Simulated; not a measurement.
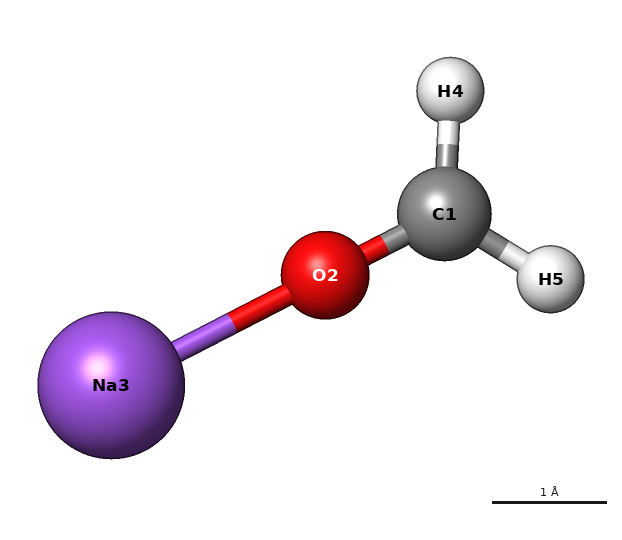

Numbered structure. The species has charge +1 and is a spin singlet. The geometry was computed by an optimisation with PBE0-D4/def2-TZVP. No frequency run is at hand to confirm it as a minimum.

Describe the coordination of atom 1.

Answer. C1 has 3 neighbours (O2 at 1.21, H4 at 1.10, H5 at 1.10 Å); the arrangement is trigonal planar.

Describe the coordination of atom 2.

Answer. O2 has 2 neighbours (C1 at 1.21, Na3 at 2.17 Å); the arrangement is linear.

The PBE0-D4/def2-TZVP relaxation behind this (5 atoms in its input) took 12 s of wall time on 2 threads of Arm Neoverse V1. The host was shared, and the program was a development build.
